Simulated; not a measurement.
## LiPb: single-point calculation

The run: single-point calculation of LiPb (2 atoms in the cell). Method and program: DFT, RPBE, all-electron LAPW, no spin polarisation.

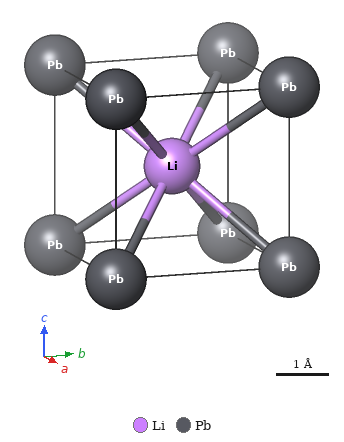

**Figure 1.** The structure (ball-and-stick view of the cell of the calculation, seen slightly off an axis).

### Input file
```yaml
crystal:
  lattice:
    - [2.5277932446, 1.4594221102, 2.0646752272]
    - [-2.5277932446, 1.4594221102, 2.0646752272]
    - [0.0, -2.9188442204, 2.0646752272]
  atoms:
    - { symbol: Li, position: [0.5, 0.5, 0.5] }
    - { symbol: Pb, position: [0.0, 0.0, 0.0] }
kpoints:
  mp_grid: { grid: [12, 12, 12] }
  band_path:
    path:
      - [0.0, 0.0, 0.0]
      - [0.5, 0.5, 0.5]
      - [0.5002391184, 0.4997608816, 0.5]
      - [0.5, -0.4997608816, 0.4997608816]
      - [0.5, 0.0, 0.0]
      - [0.0, 0.0, 0.0]
      - [0.4998804408, -0.4998804408, 0.0]
      - [0.5001195592, 0.0, 0.4998804408]
      - [0.5, 0.0, 0.5]
    npoints: 14
scf:
  occupations: { method: fermi_dirac, width: 0.05 }
hamiltonian:
  xc: rpbe
  pseudopotentials: { kind: all_electron, lapw: { basis_error: 0.0005 } }
output:
  forces: true
  stress: true
  eigenvalues: true
  populations: true
```

Command:
```bash
dft run input.yaml --threads 1 --pin off --max-ram 2048MiB --backend cpu --events-out ev --progress --plain --runs-dir out
```

### What the program printed
```
Li: projections on atomic orbitals take those of the free atom 1s2 2s1, of charge +0.00 (hamiltonian.pseudopotentials.projection_atoms)
Pb: projections on atomic orbitals take those of the free atom 1s2 2s2 2p6 3s2 3p6 3d10 4s2 4p6 4d10 4f14 5s2 5p6 5d10 6s2 6p2, of charge +0.00 (hamiltonian.pseudopotentials.projection_atoms)
LAPW: plane waves up to 6.439 Å⁻¹, error target 5.0e-4 eV per atom; small_component_spin mean_spin; Li in spheres of 1.308 Å, 3 of its electrons in bands, Dirac shells []; Pb in spheres of 1.788 Å, 36 of its electrons in bands, Dirac shells [] (how accurate: hamiltonian.pseudopotentials.lapw.basis_error, Limitations)
Engine: dft, x86_64-unknown-linux-gnu
Pseudopotentials: kind: all_electron
Pseudopotential: Li, LAPW, valence charge 3, lapw/all_electron/scalar/gaussian/Li, Koelling and Harmon's equation, gaussian nucleus
Pseudopotential: Pb, LAPW, valence charge 36, lapw/all_electron/scalar/gaussian/Pb, Koelling and Harmon's equation, gaussian nucleus
Functional definition: RPBE
  parameter kappa = 0.804
  parameter beta = 0.06672455060314922
  exchange = rpbe_x(kappa = kappa, mu = beta*pi^2/3)
  correlation = pbe_c(beta = beta)
Crystal: 2 atoms, lattice volume = 45.701 Å³
Basis set: ecut = 157.94498229978035 eV, 203 PW (Γ), exchange–correlation at level 2
Bands: 24, of which v1, the nominal top of the filled ones, is band 20 counted from 1 (19 counted from 0)
Symmetry: 12 space group operations
Space group: R-3m (ITA 166), of the structure as read, at distance tolerance 3.6e-5 Å
k-points: 189 of 1728
Non-local potential: Li, projectors of the file, none
Non-local potential: Pb, projectors of the file, none
Initial density: superposition of atomic densities (chi_scale 0.1, normalization cell, long waves kept (reshape's long-wave potential 0.00 eV rms))
Initial wavefunctions: plane waves of lowest kinetic energy (no species holds an atomic orbital)
Functional: x = rpbe, c = pbe(β = 0.06672455060314922)
iter 1 solved again at ethr=8.63e-6 eV; its pass at ethr=1.00e-1 eV (dr2=3.37e-3 eV) is discarded
SCF iter   1: F=—  HF=-568287.832682 eV  |F-HF|=—  |Δ(HF+E_count)|=         —  Δρ=3.21e-3  dr2=3.37e-3  ethr=8.63e-6  ⟨swp⟩=3.9  Hψ=30929  notcnv=0
preconditioner: auto → Kerker (q_TF=auto, 2.657 Å⁻¹)  [metal: Δε(μ)=0.030 eV  Ē_g=17.313 eV  σ=0.050 eV  W_gap=0.15  n_scr=18 (ndim 8)  ℏωp=21.3 eV  f_vac=0.000  D(μ)=0.90/eV (n_scr^D=6)]
SCF iter   2: F=—  HF=-568287.793523 eV  |F-HF|=—  |Δ(HF+E_count)|=   3.92e-2  Δρ=1.88e-3  dr2=1.84e-3  ethr=8.63e-6  ⟨swp⟩=3.0  Hψ=14335  notcnv=0
SCF iter   3: F=—  HF=-568287.791962 eV  |F-HF|=—  |Δ(HF+E_count)|=         —  Δρ=1.37e-3  dr2=1.19e-3  ethr=4.72e-6  ⟨swp⟩=2.0  Hψ=13175  notcnv=0
the basis was enlarged: its passes take 58.7 KiB over the memory plan, 1 of 1 planned eigensolver slots
SCF iter   4: F=—  HF=-568287.792070 eV  |F-HF|=—  |Δ(HF+E_count)|=   1.08e-4  Δρ=8.39e-4  dr2=5.82e-4  ethr=3.04e-6  ⟨swp⟩=2.0  Hψ=13175  notcnv=0
SCF iter   5: F=—  HF=-568287.792085 eV  |F-HF|=—  |Δ(HF+E_count)|=   1.49e-5  Δρ=3.75e-4  dr2=1.43e-4  ethr=1.49e-6  ⟨swp⟩=2.0  Hψ=13174  notcnv=0
iter 6 solved again at ethr=1.60e-8 eV; its pass at ethr=3.66e-7 eV (dr2=6.26e-6 eV) is discarded
SCF iter   6: F=—  HF=-568287.792062 eV  |F-HF|=—  |Δ(HF+E_count)|=   2.24e-5  Δρ=8.37e-5  dr2=6.27e-6  ethr=1.60e-8  ⟨swp⟩=2.0  Hψ=22381  notcnv=0
SCF iter   7: F=—  HF=-568287.792063 eV  |F-HF|=—  |Δ(HF+E_count)|=   4.69e-7  Δρ=3.92e-5  dr2=1.32e-6  ethr=1.60e-8  ⟨swp⟩=2.0  Hψ=13175  notcnv=0
SCF iter   8: F=-568287.792063 eV  HF=-568287.792063 eV  |F-HF|=4.31e-9  |Δ(HF+E_count)|=   2.39e-7  Δρ=8.45e-6  dr2=4.80e-8  ethr=3.37e-9  ⟨swp⟩=3.0  Hψ=13482  notcnv=0
SCF 1 converged in 8 iterations: F = -568287.792063 eV  dr2 = 4.80e-8
```

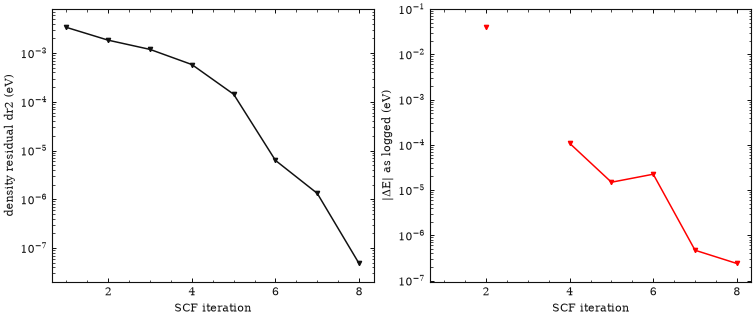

**Figure 2.** Convergence of the self-consistent field: density residual dr2 and size of the energy change against the SCF iteration. The residual falls at every step.

```
NSCF: frozen V_eff on 113 k-points
SCF converged after 8 iterations
Free energy (F): -568287.792063 eV
Harris-Foulkes:  -568287.792063 eV  (|F-HF|=4.31e-9)
Internal energy: -568287.784922 eV  (E = F + TS)
E sigma→0 (E₀):  -568287.788493 eV
Entropy (-TS):   -0.007141 eV (-3.570 meV/atom)
Fermi energy:    11.097897 eV
--- Per-component energies (eV) ---
  E_band       = -2416.176421
  E_kinetic    = 655205.475579
  E_xc         = -10648.235001
  E_electrostatic = -1212845.025501  (all electrons and nuclei)
  E_smearing   = -0.007141  (= −TS)
  E_closure    = 0.000000  (closes the sum)
  E_atoms      = -568282.324625  (free atoms, spherical and without spin; not in F)
  Σ components = -568287.792063   (vs F -568287.792063, Δ=0.00e0)
  Basis errors (estimates in eV, not in F): energy 6.5e-5 per atom: plane waves 5.9e-5 (4.4e-5 summed), levels above the bands 2.0e-55, relativity 1.9e-9, radial functions 5.9e-6, core shells 4.7e-10; eigenvalues (radial functions only) 2.5e-6; not estimated: angular momenta, meshes, grids; target (lapw.basis_error) 5.0e-4; muffin-tin radii Li 1.308 Å, Pb 1.788 Å
--- Forces (eV/Å), atoms counted from 1 ---
  atom   1  Li    -0.00000000     0.00000000    -0.00000000
  atom   2  Pb    -0.00000000    -0.00000000     0.00000000
  max |Σ_I F_I| component: 5.92e-31 eV/Å
--- Stress (GPa, compression-positive) ---
        1.278134       0.000000       0.000000
        0.000000       1.278134       0.000000
       -0.000000       0.000000       1.265795
  P = ⅓ Tr σ = 1.2740 GPa (12.740 kbar)
--- Band table (eV; the first three rows and the last of 189) ---
  k-point 0: bands = ["-128.3393", "-117.3677", "-117.3662", "-117.3662", "-117.3662", "-117.3650", "-117.3650", "-117.3650", "-70.1978", "-70.1978", "-70.1978", "-35.8565", "-5.8425", "-5.8425", "-5.6246", "-5.6246", "-5.6245", "0.7459", "13.3278", "13.3278", "13.3304", "16.2194", "17.3833", "17.3833"]
  k-point 1: bands = ["-128.3393", "-117.3677", "-117.3662", "-117.3662", "-117.3662", "-117.3650", "-117.3650", "-117.3650", "-70.1979", "-70.1978", "-70.1978", "-35.8564", "-5.8416", "-5.8291", "-5.6292", "-5.6292", "-5.6241", "0.8127", "12.5201", "13.4200", "13.4217", "16.4214", "17.4430", "18.1368"]
  k-point 2: bands = ["-128.3393", "-117.3677", "-117.3662", "-117.3662", "-117.3662", "-117.3650", "-117.3650", "-117.3650", "-70.1981", "-70.1978", "-70.1978", "-35.8563", "-5.8393", "-5.7928", "-5.6420", "-5.6419", "-5.6230", "1.0093", "11.0724", "13.6917", "13.6934", "16.5494", "17.6221", "19.8794"]
  k-point 188: bands = ["-128.3393", "-117.3677", "-117.3662", "-117.3662", "-117.3662", "-117.3650", "-117.3650", "-117.3650", "-70.1988", "-70.1988", "-70.1988", "-35.8537", "-5.7749", "-5.7749", "-5.7749", "-5.5069", "-5.5069", "5.2723", "10.5231", "10.5258", "10.5258", "13.5580", "13.5609", "13.5609"]
--- Löwdin populations: 2 sites ---
  site symbol       q [e]
     0     Li      2.3441
     1     Pb     82.5833
  spilling = 0.000855 (of n_electrons = 85.000000)
```

### File populations.tsv
```
# site	symbol	l	j	q
# orbitals = lowdin
# n_electrons = 85.000000
# spilling = 0.000855
# projection_atom_Li: 1s2 2s1
# projection_atom_Pb: 1s2 2s2 2p6 3s2 3p6 3d10 4s2 4p6 4d10 4f14 5s2 5p6 5d10 6s2 6p2
0	Li	0_1S	-	1.986844
0	Li	0_2S	-	0.357225
1	Pb	0_1S	-	2.000000
1	Pb	0_2S	-	1.999995
1	Pb	0_3S	-	1.999932
1	Pb	0_4S	-	1.999369
1	Pb	0_5S	-	1.992899
1	Pb	0_6S	-	1.778773
1	Pb	1_2P	-	6.000000
1	Pb	1_3P	-	5.999999
1	Pb	1_4P	-	5.999948
1	Pb	1_5P	-	5.995861
1	Pb	1_6P	-	2.825270
1	Pb	2_3D	-	10.000000
1	Pb	2_4D	-	9.999998
1	Pb	2_5D	-	9.991233
1	Pb	3_4F	-	13.999999
```

### Results in brief

| quantity | value |
| --- | --- |
| outcome | converged |
| space group (tolerance 0.01 Å) | Pm-3m (221) |
| electrons in bands (core shells apart) | 39 |
| free energy | −568287.7921 eV |
| Fermi energy | 11.098 eV |
| pressure | 1.27 GPa |
| largest force (length of the vector) | under 0.001 eV/Å |
| hardware | 1 thread of Intel Xeon @ 3.00GHz (Skylake/Cascade Lake), 16 GiB of memory available, shared host |
| wall time | 32 s |
| peak memory | 0.56 GiB |

### Notes

Settings chosen away from the usual ones: hamiltonian.xc = "rpbe". Spin–orbit coupling is left out, which matters for Pb.
